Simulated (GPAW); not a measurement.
# Work function of 1T-CrSe2 monolayer at several levels, part 2 of 2

Aim: the work function of both faces of 1T-CrSe2 monolayer, and its spread over functionals and bases.

GPAW 26.7.0; GPAW, PAW setups; layer in a repeated cell with vacuum, relaxation of atoms and in-plane cell (the session's first sound run).

So far, upper work function (eV): step 3 (plane waves, PBE) 5.56; step 4 (OptPBE vdW: xc = "optPBE-vdW", GPAW, PAW setups, GPAW) 5.79; step 5 (self-consistent run: xc = "vdW-DF2", GPAW, PAW setups, GPAW) 5.93; step 6 (self-consistent run: xc = "revPBE") 5.48; step 7 (self-consistent run: xc = "RPBE") 5.49.

## (8) Self-consistent run: xc = "LDA"

Level of this step: GPAW, PAW setups; slab in vacuum (GPAW).

The same geometry under LDA, to see how far the functional moves the levels against the vacuum.

File run.py:

```python
import json
import numpy as np
from ase import Atoms
from gpaw import GPAW, PW

slab = Atoms(
    ['Se', 'Cr', 'Se'],
    positions=[
        [1.72529, 0.99610, 8.00000],
        [-0.00000, -0.00000, 9.49638],
        [-0.00000, 1.99219, 10.99277]],
    cell=[[3.45058, -0.0, 0.0], [-1.72529, 2.98829, 0.0], [0.0, 0.0, 18.9928]],
    pbc=[True, True, False],
    magmoms=[0.0, 3.0, 0.0])

slab.calc = GPAW(mode=PW(400), xc='LDA', kpts={'size': (12, 12, 1), 'gamma': True},
                 occupations={'name': 'fermi-dirac', 'width': 0.05}, nbands='160%',
                 convergence={'density': 1e-05}, maxiter=200,
                 poissonsolver={'dipolelayer': 'xy'},
                 symmetry={'tolerance': 1e-3}, txt='slab.txt')
result = {}
energy = slab.get_potential_energy()
fermi = slab.calc.get_fermi_level()
v = slab.calc.get_electrostatic_potential().mean((0, 1)) - fermi
n = slab.calc.get_pseudo_density().mean((0, 1))
L = slab.cell[2, 2]
z = np.arange(len(v)) * L / len(v)
low, high = slab.positions[:, 2].min(), slab.positions[:, 2].max()
below, above = np.interp([low - 5.8, high + 5.8], z, v)
slopes = [np.interp(x, z, np.gradient(v, z)) for x in (low - 5.8, high + 5.8)]
eps = np.array([[slab.calc.get_eigenvalues(k, s) for k in range(len(slab.calc.get_ibz_k_points()))]
                for s in range(slab.calc.get_number_of_spins())]) - fermi
top, bottom = eps[eps < 0].max(), eps[eps > 0].min()
dipole = slab.get_dipole_moment()[2]
print(f'energy {energy:.4f} eV, Fermi level {fermi:.4f} eV, dipole {dipole:.5f} e A')
print(f'potential 5.8 A off the faces, from the Fermi level: lower {below:.4f} eV, upper {above:.4f} eV')
print(f'slope of the potential there: lower {slopes[0]:.5f}, upper {slopes[1]:.5f} eV/A')
print(f'nearest levels on the mesh: {top:.4f} and {bottom:.4f} eV')
print('magnetic moment', round(slab.get_magnetic_moment(), 3))
result.update(energy=energy, fermi=fermi, dipole=dipole, below=below, above=above, slopes=slopes, edges=[top, bottom],
              z=z.tolist(), v=v.tolist(), n=n.tolist(), positions=slab.positions.tolist(),
              forces=slab.get_forces(apply_constraint=False).tolist(), moments=slab.get_magnetic_moments().tolist())
json.dump(result, open('result.json', 'w'))
```

Started as:

```
$ OMP_NUM_THREADS=1 OPENBLAS_NUM_THREADS=1 python run.py
```

Output:

```text
energy -19.6402 eV, Fermi level -2.0381 eV, dipole -0.00007 e A
potential 5.8 A off the faces, from the Fermi level: lower 5.6851 eV, upper 5.6907 eV
slope of the potential there: lower -0.00006, upper 0.00006 eV/A
nearest levels on the mesh: -0.0189 and 0.0157 eV
magnetic moment 2.12
```

Wall time 54 s (1 thread of Arm Neoverse V1, shared host); peak memory 0.22 GiB.

This step gave:

```yaml
dipole_along_the_normal: -7.21e-5 e·Å
levels_nearest_the_fermi_level_on_the_mesh: -0.01887, 0.01566 eV from the Fermi level
upper_work_function: 5.691 eV
lower_work_function: 5.685 eV
site_moments: -0.1172, 2.287, -0.1172 μB
sum_of_the_site_moments: 2.053 μB
```

The upper face's work function is 5.691 eV, against 5.559 eV in the first plane-wave PBE run at this geometry.

## (9) Real-space grid: mode = "fd"

A real-space grid is a second complete basis, so it checks the plane-wave result.

run.py: that of step 8 with these lines changed.

```diff
@@ -3,3 +3,3 @@
 from ase import Atoms
-from gpaw import GPAW, PW
+from gpaw import GPAW
 
@@ -15,3 +15,3 @@
 
-slab.calc = GPAW(mode=PW(400), xc='LDA', kpts={'size': (12, 12, 1), 'gamma': True},
+slab.calc = GPAW(mode='fd', h=0.18, xc='PBE', kpts={'size': (12, 12, 1), 'gamma': True},
                  occupations={'name': 'fermi-dirac', 'width': 0.05}, nbands='160%',
```

Output:

```text
energy -17.7347 eV, Fermi level -5.5590 eV, dipole -0.00032 e A
potential 5.8 A off the faces, from the Fermi level: lower 5.5562 eV, upper 5.5618 eV
slope of the potential there: lower -0.00001, upper 0.00001 eV/A
nearest levels on the mesh: -0.0031 and 0.0025 eV
magnetic moment 2.164
```

Run time: 4.1 min. Hardware: 1 thread; peak memory 0.51 GiB.

This step gave:

```yaml
dipole_along_the_normal: -3.19e-4 e·Å
levels_nearest_the_fermi_level_on_the_mesh: -0.003121, 0.002526 eV from the Fermi level
upper_work_function: 5.562 eV
lower_work_function: 5.556 eV
site_moments: -0.1381, 2.407, -0.1381 μB
sum_of_the_site_moments: 2.131 μB
```

The electrostatic potential energy of an electron (without an applied field's), less the Fermi level, planar mean by z:

| z (Å) | electrostatic potential energy of an electron (without an applied field's), less the Fermi level, planar mean (eV) |
| --- | --- |
| 0 | 5.56 |
| 2 | 5.56 |
| 4 | 5.56 |
| 6 | 5.43 |
| 8 | -18.0 |
| 10 | -5.64 |
| 12 | 3.07 |
| 14 | 5.56 |
| 16 | 5.56 |
| 18 | 5.56 |

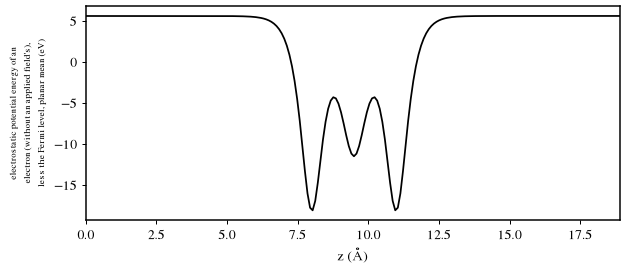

Electrostatic potential energy of an electron (without an applied field's), less the Fermi level, planar mean, plotted against z.

The upper face's work function is 5.562 eV, against 5.559 eV in the first plane-wave PBE run at this geometry.

## (10) Atomic orbitals: mode = "lcao"

Atom-centred orbitals end a few angstrom from the surface, which tests how much the density's tail matters.

run.py: that of step 9 with these lines changed.

```diff
@@ -15,4 +15,4 @@
 
-slab.calc = GPAW(mode='fd', h=0.18, xc='PBE', kpts={'size': (12, 12, 1), 'gamma': True},
-                 occupations={'name': 'fermi-dirac', 'width': 0.05}, nbands='160%',
+slab.calc = GPAW(mode='lcao', basis='dzp', h=0.18, xc='PBE', kpts={'size': (12, 12, 1), 'gamma': True},
+                 occupations={'name': 'fermi-dirac', 'width': 0.05}, nbands='120%',
                  convergence={'density': 1e-05}, maxiter=200,
```

Output:

```text
energy -16.8276 eV, Fermi level -5.4548 eV, dipole -0.00032 e A
potential 5.8 A off the faces, from the Fermi level: lower 5.4520 eV, upper 5.4576 eV
slope of the potential there: lower 0.00000, upper 0.00000 eV/A
nearest levels on the mesh: -0.0051 and 0.0129 eV
magnetic moment 2.181
```

Wall time 73 s (1 thread); peak memory 0.25 GiB.

Numbers from this step:

```yaml
dipole_along_the_normal: -3.20e-4 e·Å
levels_nearest_the_fermi_level_on_the_mesh: -0.005121, 0.01287 eV from the Fermi level
upper_work_function: 5.458 eV
lower_work_function: 5.452 eV
site_moments: -0.1420, 2.397, -0.1420 μB
sum_of_the_site_moments: 2.113 μB
```

Table of electrostatic potential energy of an electron (without an applied field's), less the Fermi level, planar mean by z:

| z (Å) | electrostatic potential energy of an electron (without an applied field's), less the Fermi level, planar mean (eV) |
| --- | --- |
| 0 | 5.45 |
| 2 | 5.45 |
| 4 | 5.45 |
| 6 | 5.40 |
| 8 | -18.1 |
| 10 | -5.72 |
| 12 | 3.13 |
| 14 | 5.46 |
| 16 | 5.46 |
| 18 | 5.46 |

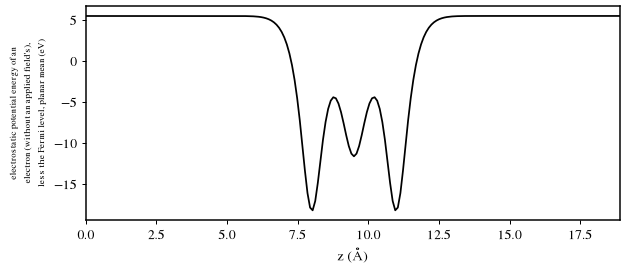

Electrostatic potential energy of an electron (without an applied field's), less the Fermi level, planar mean against z.

The upper face's work function is 5.458 eV, against 5.559 eV in the first plane-wave PBE run at this geometry.

## (11) The ladder

Times are for 1 thread of Arm Neoverse V1, shared host. Results by setting:

| no. | run | upper work function (eV) | lower work function (eV) | time | memory (GiB) |
| --- | --- | --- | --- | --- | --- |
| 1 | pw | 5.559 | 5.553 | 42 s | 0.23 |
| 2 | optPBE vdW | 5.787 | 5.781 | 54 s | 0.36 |
| 3 | vdW DF2 | 5.930 | 5.925 | 52 s | 0.36 |
| 4 | revPBE | 5.483 | 5.478 | 42 s | 0.23 |
| 5 | RPBE | 5.492 | 5.486 | 42 s | 0.23 |
| 6 | LDA | 5.691 | 5.685 | 54 s | 0.22 |
| 7 | fd | 5.562 | 5.556 | 4.1 min | 0.51 |
| 8 | lcao | 5.458 | 5.452 | 73 s | 0.25 |

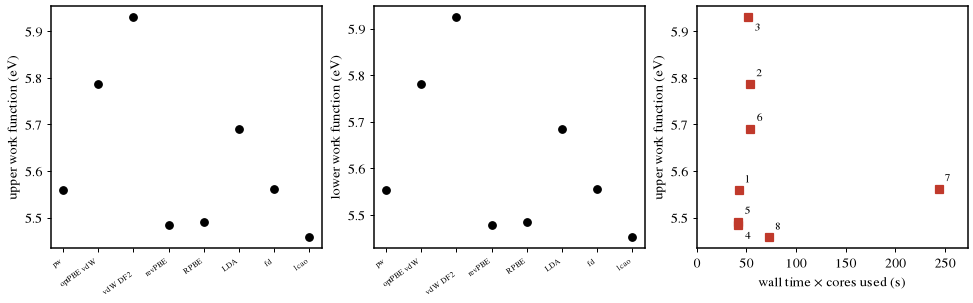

The series as plots; the last panel sets the first result against cost, with the runs numbered as in the table.

## (12) Side by side

Results and costs are gathered.

This step: comparison of work functions, dipole and cost (GPAW 26.7.0).

Ladder, by row:

| step | code | work function, upper (eV) | work function, lower (eV) | dipole (e Å) | wall time (s) | peak memory (GiB) | threads |
| --- | --- | --- | --- | --- | --- | --- | --- |
| pw | GPAW | 5.559 | 5.553 | -7.53e-5 | 42.42 | 0.23 | 1 |
| optPBE-vdW | GPAW | 5.787 | 5.781 | -7.55e-5 | 53.73 | 0.36 | 1 |
| vdW-DF2 | GPAW | 5.93 | 5.925 | -7.56e-5 | 52.13 | 0.36 | 1 |
| revPBE | GPAW | 5.483 | 5.478 | -7.59e-5 | 41.78 | 0.23 | 1 |
| RPBE | GPAW | 5.492 | 5.486 | -7.61e-5 | 42.15 | 0.23 | 1 |
| LDA | GPAW | 5.691 | 5.685 | -7.21e-5 | 53.79 | 0.22 | 1 |
| fd | GPAW | 5.562 | 5.556 | -3.19e-4 | 243.6 | 0.51 | 1 |
| lcao | GPAW | 5.458 | 5.452 | -3.20e-4 | 72.52 | 0.25 | 1 |

## (13) A changed run

One more run, with changed settings.

This step: GPAW, PAW setups; slab in vacuum (GPAW 26.7.0).

run.py: that of step 10 with these lines changed.

```diff
@@ -3,3 +3,3 @@
 from ase import Atoms
-from gpaw import GPAW
+from gpaw import GPAW, PW
 
@@ -15,5 +15,5 @@
 
-slab.calc = GPAW(mode='lcao', basis='dzp', h=0.18, xc='PBE', kpts={'size': (12, 12, 1), 'gamma': True},
-                 occupations={'name': 'fermi-dirac', 'width': 0.05}, nbands='120%',
-                 convergence={'density': 1e-05}, maxiter=200,
+slab.calc = GPAW(mode=PW(400), xc='PBE', kpts={'size': (12, 12, 1), 'gamma': True},
+                 occupations={'name': 'fermi-dirac', 'width': 0.05}, nbands='160%',
+                 convergence={'density': 1e-05}, maxiter=75,
                  poissonsolver={'dipolelayer': 'xy'},
@@ -28,4 +28,4 @@
 low, high = slab.positions[:, 2].min(), slab.positions[:, 2].max()
-below, above = np.interp([low - 5.8, high + 5.8], z, v)
-slopes = [np.interp(x, z, np.gradient(v, z)) for x in (low - 5.8, high + 5.8)]
+below, above = np.interp([low - 1.0, high + 1.0], z, v)
+slopes = [np.interp(x, z, np.gradient(v, z)) for x in (low - 1.0, high + 1.0)]
 eps = np.array([[slab.calc.get_eigenvalues(k, s) for k in range(len(slab.calc.get_ibz_k_points()))]
@@ -35,3 +35,3 @@
 print(f'energy {energy:.4f} eV, Fermi level {fermi:.4f} eV, dipole {dipole:.5f} e A')
-print(f'potential 5.8 A off the faces, from the Fermi level: lower {below:.4f} eV, upper {above:.4f} eV')
+print(f'potential 1.0 A off the faces, from the Fermi level: lower {below:.4f} eV, upper {above:.4f} eV')
 print(f'slope of the potential there: lower {slopes[0]:.5f}, upper {slopes[1]:.5f} eV/A')
```

Output:

```text
energy -17.6930 eV, Fermi level -1.8869 eV, dipole -0.00008 e A
potential 1.0 A off the faces, from the Fermi level: lower 2.9996 eV, upper 3.0050 eV
slope of the potential there: lower -7.67929, upper 7.67998 eV/A
nearest levels on the mesh: -0.0074 and 0.0041 eV
magnetic moment 2.161
```

Elapsed: 43 s, on 1 thread; peak memory 0.23 GiB.

The run finished. A setting was moved off its sound value on purpose, so it serves as a test and not as the result.

The fault put into the input: the potential probed 1 A off the face (probe = 1.0).

## (14) Results

- work function, upper and lower face: 5.559 and 5.553 eV
- dipole along the normal: -7.5e-5 e Å, near the numerical noise

**Reading.** With plane waves and PBE the work function is 5.56 eV on the upper face and 5.55 eV on the lower. Over the sound runs of the table the upper face's work function spans 5.458 (lcao) to 5.930 eV (vdW-DF2). Atomic orbitals miss the plane-wave value by -0.10 eV, since they describe the tail of the density in the vacuum poorly. The starting lattice was a guess from atomic radii; the relaxation moved it by 7 %. One magnetic start was tried; another order may lie lower. The layer's cell and atoms come from the relaxation; spin-orbit coupling and temperature are left out.

[Logs are printed without paths, hosts, clocks, repeated set-up lines and the standing remarks that a program may print on its own settings, such as how far it seeks lower states.]

[Hosts, paths, dates, database ids (printed as entryN), source tags and the programs' standing remarks are cut or masked in the printed files.]
